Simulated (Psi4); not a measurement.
**CH4Se (SMILES C[SeH]) at PBE/def2-TZVP (Coulomb fitting set, sweep point 1)**

What is the vertical ionisation energy of CH4Se at PBE/def2-TZVP (Coulomb fitting set, sweep point 1)? 

The results are computed with Psi4 1.11.

## Step 1: The molecule

CH4Se: 6 atoms, total charge 0, spin state singlet. SMILES: `C[SeH]`. Geometry: relaxed at PBE0-D4/def2-TZVP.

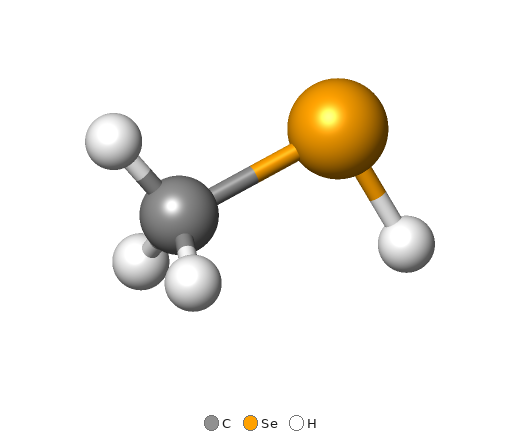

The structure, seen from a chosen angle (carbon grey, selenium orange, hydrogen white).

## Step 2: The energy at PBE/def2-TZVP (Coulomb fitting set, sweep point 1)

ch4se.dat

```
memory 1.6 GB

molecule {
  0 1
  C     -0.134400    -0.353500    -0.393800
  Se     0.854300     0.256800     1.170700
  H     -1.197900    -0.413200    -0.174800
  H      0.243900    -1.350000    -0.617200
  H      0.051300     0.300400    -1.242700
  H      0.182800     1.559600     1.257800
  symmetry c1
}

set reference rks
set puream true
set scf_type df
set dft_radial_points 99
set dft_spherical_points 590
set df_basis_scf def2-universal-jfit

energy("pbe/def2-TZVP")
```

Launch:

```
$ psi4 -n 1 ch4se.dat ch4se.out
```

ch4se.out, shortened:

```text
[...]
  Running in c1 symmetry.
[...]
  Nuclear repulsion =  100.472744601353170
[...]
  Multiplicity = 1
[...]
  Nalpha       = 22
  Nbeta        = 22
[...]
   @DF-RKS iter   1: -2440.66733339510711   -1.62055e+00   2.21180e-02 DIIS/ADIIS
[...]
   @DF-RKS iter   9: -2441.65206679736229   -1.40762e-08   4.94228e-07 DIIS
[...]
    Orbital Energies [Eh]
    ---------------------
    Doubly Occupied:
       1A   -452.093231     2A    -57.404746     3A    -51.553121
       4A    -51.552301     5A    -51.551117     6A     -9.908791
       7A     -7.536136     8A     -5.527580     9A     -5.524178
      10A     -5.516857    11A     -1.966946    12A     -1.966713
      13A     -1.960567    14A     -1.958023    15A     -1.956914
      16A     -0.691057    17A     -0.578466    18A     -0.395265
      19A     -0.382902    20A     -0.340149    21A     -0.292096
      22A     -0.195354
[...]
  @DF-RKS Final Energy: -2441.65206679736229
   => Energetics <=
    Nuclear Repulsion Energy =            100.4727446013531704
    One-Electron Energy =               -3597.0602141392537305
    Two-Electron Energy =                1148.5467811864841678
    DFT Exchange-Correlation Energy =     -93.6113784459457179
    Empirical Dispersion Energy =           0.0000000000000000
    VV10 Nonlocal Energy =                  0.0000000000000000
    Total Energy =                      -2441.6520667973622949
[...]
 Multipole Moments:
 ------------------------------------------------------------------------------------
     Multipole            Electronic (a.u.)      Nuclear  (a.u.)        Total (a.u.)
 ------------------------------------------------------------------------------------
 L = 1.  Multiply by 2.5417464519 to convert [e a0] to [Debye]
 Dipole X            :          4.7737776           -5.1333373           -0.3595597
 Dipole Y            :          1.5168383           -1.5188120           -0.0019737
 Dipole Z            :          6.5966990           -7.0183588           -0.4216598
 Magnitude           :                                                    0.5541517
[...]
```

It took 13 s on 1 thread of Intel Xeon Platinum 8488C (Sapphire Rapids), shared host; peak memory 1.1 GiB.

## Step 3: The doublet cation at the same level

job.dat

```
memory 1600 MB

molecule geom {
  1 2
  C     -0.134400    -0.353500    -0.393800
  Se     0.854300     0.256800     1.170700
  H     -1.197900    -0.413200    -0.174800
  H      0.243900    -1.350000    -0.617200
  H      0.051300     0.300400    -1.242700
  H      0.182800     1.559600     1.257800
  symmetry c1
}

set {
  basis                def2-TZVP
  reference            uks
  puream               true
  scf_type             df
  dft_radial_points    99
  dft_spherical_points 590
  df_basis_scf         def2-universal-jfit
  maxiter              150
}

energy('pbe')
print_variables()
```

Launch:

```
$ psi4 -i job.dat -o job.out -n 1
```

job.out, shortened:

```text
[...]
  Running in c1 symmetry.
[...]
  Nuclear repulsion =  100.472744601353170
[...]
  Multiplicity = 2
[...]
  Nalpha       = 22
  Nbeta        = 21
[...]
   @DF-UKS iter   2: -2440.04244696220758    4.90711e-01   2.40474e-02 ADIIS/DIIS
[...]
   @DF-UKS iter   8: -2441.32581494255282   -2.66454e-06   3.04813e-06 DIIS
[...]
   @S^2 Expected:                7.500000000E-01
[...]
 Multipole Moments:
 ------------------------------------------------------------------------------------
     Multipole            Electronic (a.u.)      Nuclear  (a.u.)        Total (a.u.)
 ------------------------------------------------------------------------------------
 L = 1.  Multiply by 2.5417464519 to convert [e a0] to [Debye]
 Dipole X            :          4.5540745           -5.1333373           -0.5792628
 Dipole Y            :          1.6048724           -1.5188120            0.0860604
 Dipole Z            :          6.3986500           -7.0183588           -0.6197089
 Magnitude           :                                                    0.8526376
[...]
```

Run time: 19 s. Hardware: 1 thread of Intel Xeon Platinum 8488C (Sapphire Rapids), shared host; peak memory 1.1 GiB.

## Step 4: Outcome

Level: PBE/def2-TZVP (Coulomb fitting set, sweep point 1).

```
                                          quantity           value
                       singlet CH4Se: total energy  -2441.65207 Eh
                      singlet CH4Se: dipole moment          1.41 D
                        singlet CH4Se: HOMO energy        -5.32 eV
                        singlet CH4Se: LUMO energy        -0.75 eV
                      singlet CH4Se: HOMO–LUMO gap         4.56 eV
                      doublet cation: total energy  -2441.32582 Eh
doublet cation: HOMO energy (highest over α and β)       -13.99 eV
 doublet cation: LUMO energy (lowest over α and β)       -12.40 eV
                              doublet cation: ⟨S²⟩           0.753
vertical ionisation energy (to the doublet cation)        8.878 eV
```

What this shows: Removing an electron at fixed nuclei costs 8.88 eV (857 kJ/mol). The negative HOMO energy of the first species, 5.32 eV, lies 3.56 eV below that difference.
